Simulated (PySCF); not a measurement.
# C3H8O4Si (SMILES CO[SiH2]OCC(=O)O): what the fields show

```xyz
16

C    -3.2934   -0.4763   -0.2026
O    -1.9946   -0.2495   -0.6558
Si   -0.6926   -0.0846    0.3656
O     0.5290    0.0938   -0.7581
C     1.8800    0.3008   -0.6380
C     2.3404    0.3117    0.7971
O     1.5858    0.1740    1.7270
O     3.6499    0.4911    0.9264
H    -3.9507   -0.6494   -1.0691
H    -3.3654   -1.3661    0.4532
H    -3.7003    0.3869    0.3589
H    -0.9038    1.1303    1.2033
H    -0.5904   -1.3337    1.1725
H     2.1866    1.2628   -1.0920
H     2.4561   -0.4818   -1.1673
H     3.8511    0.4881    1.8753
```

Geometry: PBE0-D3(BJ)/def2-SVP.

Method: wB97X-D/def2-SVPD, SCF density, gas phase (PySCF 2.14.0).

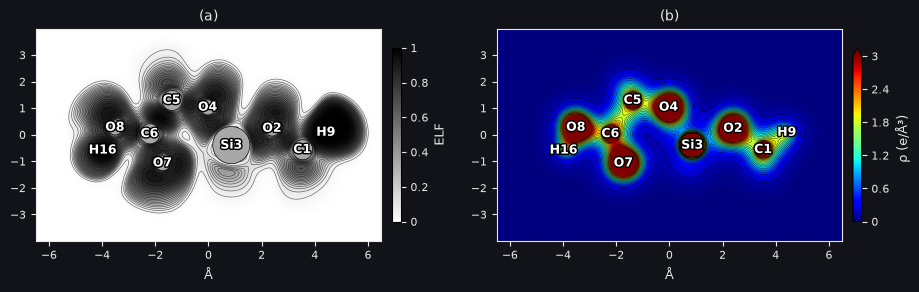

Figure 1. (a) electron localisation function; (b) total electron density on the plane of atoms O2, Si3 and O4. Grey discs cover the atomic cores in the ELF map.

Interpret the plot.

Answer. The plane passes through C, O, Si and H nuclei.
C–O (1.21 Å): ρ at the midpoint is about 3.4 e/Å³; the ELF peaks at about 0.85 between the atoms: a multiple bond.
C–C (1.51 Å): the density is about 1.8 e/Å³ at the midpoint; the ELF peaks at about 1 between the atoms; a covalent bond.
Si–O (1.66 Å): the density is about 1.1 e/Å³ at the midpoint; the ELF peaks at about 0.90 between the atoms, as expected for a polar covalent bond.
O–H (0.97 Å): the density is about 3.7 e/Å³ at the midpoint; the ELF climbs to about 1 towards the hydrogen, as it does in any bond to H (a covalent bond by its length).
C–O (1.33 Å): ρ is about 2.5 e/Å³ halfway; the ELF peaks at about 0.90 between the atoms, as expected for a shared but strongly polarised pair.
The ELF also peaks beside O7, O8, O2 and O4, away from the bonds: lone-pair regions.

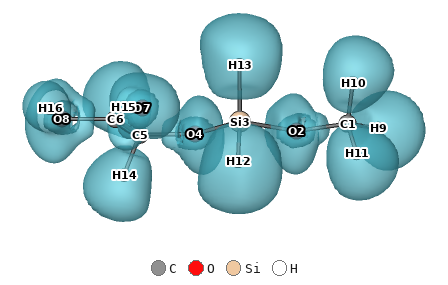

Figure 2. Isosurface of the electron localisation function at 0.75 (cyan), seen from one side. Only the valence region is drawn (cores and ρ < 0.01 e/Å³ removed).

Where are the electrons localised?

Answer. At this value the surface marks out one region between bonded C–C atoms (shared pairs), seven regions around hydrogen nuclei, three regions on O in which the atom's valence shell and bonds are merged and one joined region spread over several atoms (H, O), in which their bonds and any lone pairs are merged.

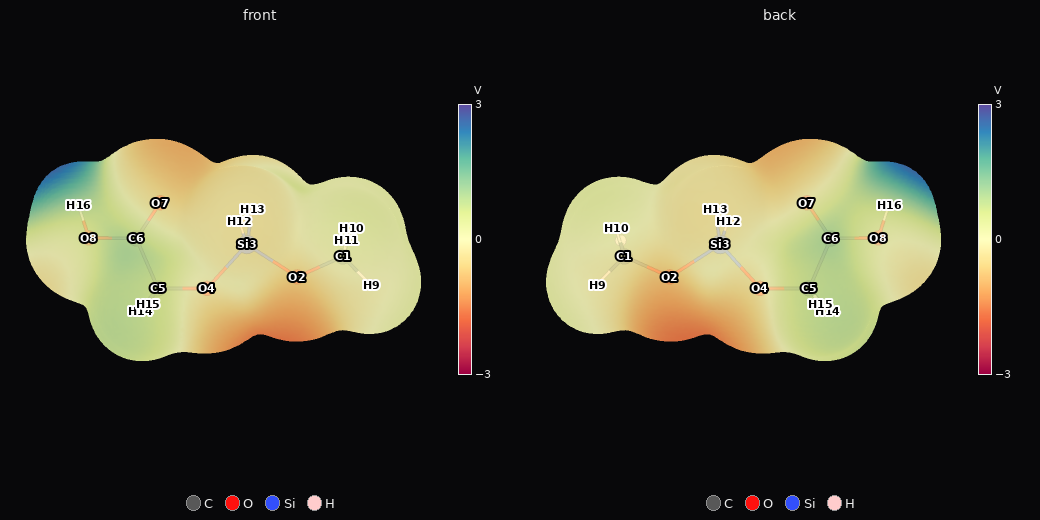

Figure 3. The molecular electrostatic potential painted on the density surface at 0.001 e/bohr³, seen from the front and from behind; red is negative and blue positive.

Describe the electrostatic potential map.

Answer. The most negative region (about −1.6 V) lies over O2, the most positive (about +2.6 V) over H16. O2 is a likely acceptor of a hydrogen bond.

Cost: the TDDFT wB97X-D/def2-SVPD run behind this (16 atoms in its input) took 5.5 min of wall time on one thread of Arm Neoverse V2, with a peak memory of 1.2 GiB. The host was shared with other jobs.
